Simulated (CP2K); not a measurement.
# GFN0-xTB run of C2H5FO (methoxymethyl fluoride)

What is the energy change on altering one bond length of C2H5FO (methoxymethyl fluoride) at GFN0-xTB? 

The calculation is run with CP2K 2026.2.

3 further runs of the same task are left out: 3 set aside as unsound or not needed.

**1. The molecule**

The species is C2H5FO (9 atoms), meant as a singlet with charge 0. SMILES: `COCF`. Geometry: relaxed at GFN2-xTB. This is one conformer, not always the lowest.

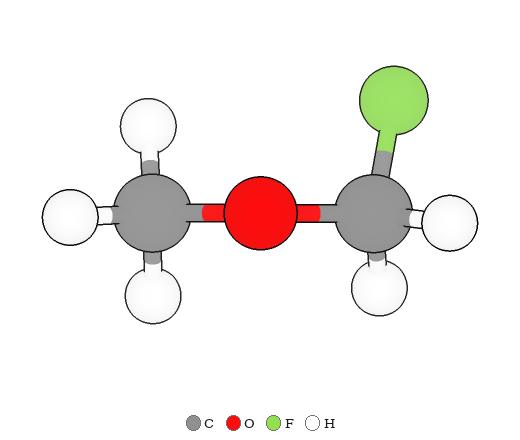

Viewed from a chosen angle; carbon grey, oxygen red, fluorine green, hydrogen white.

**2. Energy and gradient at GFN0-xTB**

molecule.xyz reads:

```xyz
9

C     -0.649680     0.780540    -0.606560
O     -0.082780     0.478260     0.657870
C      0.568340    -0.717000     0.708480
F      1.718480    -0.701470    -0.054380
H     -1.356390     0.000250    -0.909580
H     -1.170980     1.726740    -0.486330
H      0.126930     0.881510    -1.369530
H     -0.031120    -1.557220     0.315870
H      0.877210    -0.891610     1.744160
```

run.inp reads:

```
&GLOBAL
  PROJECT run
  RUN_TYPE ENERGY_FORCE
  PRINT_LEVEL MEDIUM
&END GLOBAL
&FORCE_EVAL
  METHOD QUICKSTEP
  &DFT
    ! Quickstep
    &QS
      METHOD XTB
      EPS_DEFAULT 1.0E-10
      &XTB
        GFN_TYPE 0
        CHECK_ATOMIC_CHARGES F
      &END XTB
    &END QS
    &POISSON
      PERIODIC NONE
      POISSON_SOLVER ANALYTIC
    &END POISSON
    &SCF
      SCF_GUESS ATOMIC
      EPS_SCF 1.0E-06
      MAX_SCF 150
      ADDED_MOS 8
      &DIAGONALIZATION
        ALGORITHM STANDARD
      &END DIAGONALIZATION
      &MIXING
        METHOD DIRECT_P_MIXING
        ALPHA 0.4
      &END MIXING
      &SMEAR ON
        METHOD FERMI_DIRAC
        ELECTRONIC_TEMPERATURE [K] 300
      &END SMEAR
    &END SCF
    ! extra output
    &PRINT
      &MOMENTS
        PERIODIC F
        REFERENCE COM
        MAX_MOMENT 1
      &END MOMENTS
      &MO ON
        ENERGIES T
        OCCUPATION_NUMBERS T
        NDIGITS 6
        &EACH
          QS_SCF 0
        &END EACH
        ADD_LAST NUMERIC
      &END MO
      &HIRSHFELD OFF
      &END HIRSHFELD
    &END PRINT
  &END DFT
  ! atoms, cell and kinds
  &SUBSYS
    &CELL
      ABC 19.1 19.3 19.1
      PERIODIC NONE
    &END CELL
    &TOPOLOGY
      COORD_FILE_NAME molecule.xyz
      COORD_FILE_FORMAT XYZ
      &CENTER_COORDINATES
      &END CENTER_COORDINATES
    &END TOPOLOGY
  &END SUBSYS
  ! extra output
  &PRINT
    &FORCES ON
    &END FORCES
  &END PRINT
&END FORCE_EVAL
```

Launch:

```sh
OMP_NUM_THREADS=1 cp2k.psmp -i run.inp -o run.out
```

The log of the run:

```text
CP2K| version string:                                       CP2K version 2026.2
[...]
 GLOBAL| Method name                                                        CP2K
[...]
 GLOBAL| Run type                                                   ENERGY_FORCE
[...]
                             - Atoms:                                          9
[...]
                             - Spherical basis functions:                     26
[...]
 Number of electrons:                                                         26
[...]
  Fermi energy:                                                -0.17705655723216
[...]
 TB_DIPOLE| Moment [Debye]         -1.68846849      -0.14794998       0.46361723
 TB_DIPOLE| Derivative [a.u.]       0.00000000       0.00000000       0.00000000
[...]
 ENERGY| Total FORCE_EVAL ( QS ) energy [hartree]            -14.135468393538583
 FORCES| Atomic forces [hartree/bohr]
 FORCES|   Atom     x               y               z               |f|
 FORCES|      1  5.45153855E-03 -8.19406437E-03  5.74985891E-03   1.13983701E-02
 FORCES|      2 -6.36452442E-04  1.10058476E-02  3.40273976E-03   1.15374343E-02
 FORCES|      3 -6.30166828E-04 -9.56897689E-03 -4.67482172E-03   1.06684763E-02
 FORCES|      4 -4.57412167E-03  1.99897633E-03  2.43948262E-03   5.55603914E-03
 FORCES|      5 -1.65544552E-03 -1.28219420E-04 -2.51398428E-03   3.01281547E-03
 FORCES|      6 -1.93299636E-03  2.89918214E-03 -2.11982168E-04   3.49094091E-03
 FORCES|      7  5.61753030E-04  5.41759091E-04 -3.43825268E-03   3.52571282E-03
 FORCES|      8  3.83876375E-03  1.49460943E-03  2.03765504E-03   4.59586799E-03
 FORCES|      9 -4.22872501E-04 -4.91138885E-05 -2.79069547E-03   2.82297973E-03
 FORCES| Sum    -2.61292724E-17 -8.47439523E-17 -1.99493200E-17
 FORCES| Total atomic force                                       9.08969290E-17
[...]
```

Wall time 0.26 s (1 thread of Arm Neoverse V1, shared host).

**3. The distorted shape, same level**

molecule.xyz reads:

```xyz
9

C     -0.714769     0.900023    -0.611619
O     -0.147869     0.597743     0.652811
C      0.568340    -0.717000     0.708480
F      1.718480    -0.701470    -0.054380
H     -1.421479     0.119733    -0.914639
H     -1.236069     1.846223    -0.491389
H      0.061841     1.000993    -1.374589
H     -0.031120    -1.557220     0.315870
H      0.877210    -0.891610     1.744160
```

molecule.inp reads:

```
&GLOBAL
 PROJECT_NAME molecule
 RUN_TYPE ENERGY_FORCE
 PRINT_LEVEL MEDIUM
&END GLOBAL
&FORCE_EVAL
 METHOD Quickstep
 &DFT
  &QS
   METHOD XTB
   EPS_DEFAULT 1.0E-10
   &XTB
    GFN_TYPE 0
    CHECK_ATOMIC_CHARGES F
   &END XTB
  &END QS
  ! isolated system
  &POISSON
   PERIODIC NONE
   POISSON_SOLVER ANALYTIC
  &END POISSON
  ! SCF settings
  &SCF
   SCF_GUESS ATOMIC
   EPS_SCF 1.0E-06
   MAX_SCF 150
   ADDED_MOS 8
   &DIAGONALIZATION
    ALGORITHM STANDARD
   &END DIAGONALIZATION
   &MIXING
    METHOD DIRECT_P_MIXING
    ALPHA 0.4
   &END MIXING
   &SMEAR ON
    METHOD FERMI_DIRAC
    ELECTRONIC_TEMPERATURE [K] 300
   &END SMEAR
  &END SCF
  ! extra output
  &PRINT
   &MOMENTS
    PERIODIC F
    REFERENCE COM
    MAX_MOMENT 1
   &END MOMENTS
   &MO ON
    ENERGIES T
    OCCUPATION_NUMBERS T
    NDIGITS 6
    &EACH
     QS_SCF 0
    &END EACH
    ADD_LAST NUMERIC
   &END MO
   &HIRSHFELD OFF
   &END HIRSHFELD
  &END PRINT
 &END DFT
 &SUBSYS
  &CELL
   ABC 19.1 19.4 19.1
   PERIODIC NONE
  &END CELL
  &TOPOLOGY
   COORD_FILE_NAME molecule.xyz
   COORD_FILE_FORMAT XYZ
   &CENTER_COORDINATES
   &END CENTER_COORDINATES
  &END TOPOLOGY
 &END SUBSYS
 &PRINT
  &FORCES ON
  &END FORCES
 &END PRINT
&END FORCE_EVAL
```

Launch:

```sh
OMP_NUM_THREADS=1 cp2k.psmp -i molecule.inp > molecule.out 2>&1
```

The log of the run:

```text
CP2K| version string:                                       CP2K version 2026.2
[...]
 GLOBAL| Method name                                                        CP2K
[...]
 GLOBAL| Run type                                                   ENERGY_FORCE
[...]
                             - Atoms:                                          9
[...]
                             - Spherical basis functions:                     26
[...]
 Number of electrons:                                                         26
[...]
  Fermi energy:                                                -0.18035555459961
[...]
 TB_DIPOLE| Moment [Debye]         -1.39374477      -0.49919699       0.30799865
 TB_DIPOLE| Derivative [a.u.]       0.00000000       0.00000000       0.00000000
[...]
 ENERGY| Total FORCE_EVAL ( QS ) energy [hartree]            -14.126036020495544
 FORCES| Atomic forces [hartree/bohr]
 FORCES|   Atom     x               y               z               |f|
 FORCES|      1  7.86347351E-03 -1.20323695E-02  6.78354479E-03   1.58942950E-02
 FORCES|      2  3.27710155E-02 -5.31350046E-02  6.09582925E-03   6.27250134E-02
 FORCES|      3 -1.67534513E-02  4.12548372E-02 -1.60298291E-02   4.73243610E-02
 FORCES|      4 -1.87506050E-02  5.74091076E-03  1.03523416E-02   2.21746301E-02
 FORCES|      5 -1.97914302E-03  3.07723253E-04 -2.76566791E-03   3.41476495E-03
 FORCES|      6 -1.67250793E-03  2.83367742E-03  6.01160175E-04   3.34490718E-03
 FORCES|      7  4.92455618E-04  8.75531375E-04 -3.84871841E-03   3.97765020E-03
 FORCES|      8  1.64411806E-03  9.50974722E-03  3.23087045E-03   1.01772757E-02
 FORCES|      9 -3.61535557E-03  4.64494683E-03 -4.41953085E-03   7.36061002E-03
 FORCES| Sum     1.02782366E-16  1.58727198E-16  1.00613962E-16
 FORCES| Total atomic force                                       2.14200157E-16
[...]
```

It took 0.26 s on 1 thread of Arm Neoverse V1, shared host.

**4. Outcome**

Level: GFN0-xTB.

```
                                                         quantity         value
                                        first shape: total energy  -14.13547 Eh
           first shape: dipole moment (from atomic charges alone)        1.76 D
                                         first shape: HOMO energy     -11.16 eV
                                         first shape: LUMO energy      -3.92 eV
                                       first shape: HOMO–LUMO gap       7.24 eV
                                   first shape: dispersion energy  -4.15 kJ/mol
                            first shape: largest force on an atom    0.593 eV/Å
                                    distorted shape: total energy  -14.12604 Eh
       distorted shape: dipole moment (from atomic charges alone)        1.51 D
                                     distorted shape: HOMO energy     -11.24 eV
                                     distorted shape: LUMO energy      -4.01 eV
                                   distorted shape: HOMO–LUMO gap       7.23 eV
                               distorted shape: dispersion energy  -4.08 kJ/mol
                        distorted shape: largest force on an atom    3.225 eV/Å
energy change with the O2–C3 bond stretched from 1.362 to 1.498 Å      0.257 eV
```

What this shows: With the O2–C3 bond stretched from 1.362 to 1.498 Å the energy rises by 0.26 eV (5.9 kcal/mol). The first shape isn't relaxed at this level, so the change isn't measured from a minimum. The largest force (first shape) is 0.59 eV/Å: the shape isn't a stationary point for this species at this level. The dipole (first shape) comes from point charges on the atoms alone, without atomic dipoles, so it is partial. The dipole (distorted shape) comes from point charges on the atoms alone, without atomic dipoles, so it is partial.
